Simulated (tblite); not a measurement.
# Run report: B6SiH12, relaxed scan

B6SiH12 (nido-B6H10 (SiH3 for H, site a on B)), computed with GFN2-xTB relaxed scan under a harmonic restraint, gas phase (tblite 0.8.0).

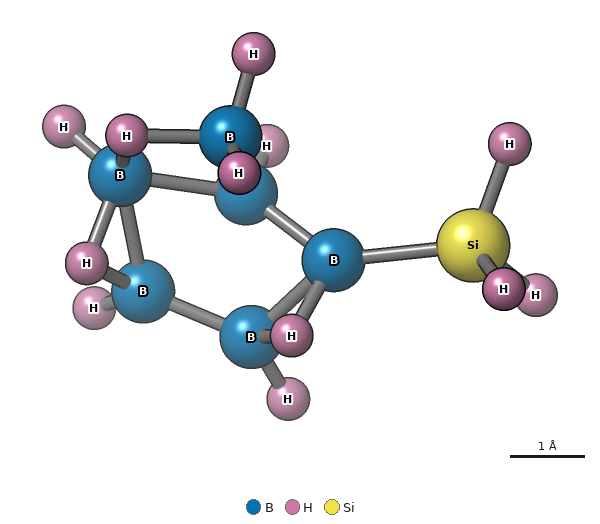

*The structure (ball-and-stick view, seen at a tilt).*

Input file
```
{"job": {"xc": "GFN2-xTB", "basis": "xTB", "coordinate": [["d", [16, 1], 1], ["d", [16, 4], -1]], "kind": "drive"}, "charge": 0, "multiplicity": 1}
B     -0.632971    -1.354725    -0.661675
B     -0.805289    -0.254029     0.582963
B      1.564854     0.363114    -1.381586
B      0.620118     1.478505    -0.140443
B      0.785080    -0.251559     0.124177
B      0.657656    -1.128295    -1.611673
H     -1.140297    -2.390887    -0.421102
Si    -1.807850     0.087031     2.219460
H     -3.094727     0.784637     1.989158
H     -1.123891     0.909619     3.231748
H     -2.199200    -1.149609     2.928232
H      2.719383     0.280069    -1.601441
H      1.266595     2.096322     0.628322
H      1.577696    -0.666102     0.901478
H      1.319783    -2.006623    -2.038637
H     -1.530693    -0.352600    -0.502891
H     -0.325716     2.061901    -0.520859
H      1.317767     1.585313    -1.359993
H      0.796672    -0.058441    -2.373096
```

The first line tells a small driver script what to run in tblite; the rest is the geometry in Å.

Machine: 1 CPU thread, shared host.

Launch command:
```bash
OMP_NUM_THREADS=1 python <driver script> task.json out
```

The program's output
```
point  coordinate     E/eV
  0      0.060     -412.06770
  1      0.193     -411.96054
  2      0.325     -411.84246
  3      0.458     -411.71626
  4      0.587     -411.57631
  5      0.718     -411.42242
  6      0.846     -411.25249
  7      0.974     -411.06168
```

Key numbers

| quantity | value |
| --- | --- |
| outcome | converged |
| wall time | 1.5 s |
| peak memory | 0.18 GiB |

Hardware: one thread of Arm Neoverse V2. The machine was shared with other jobs.
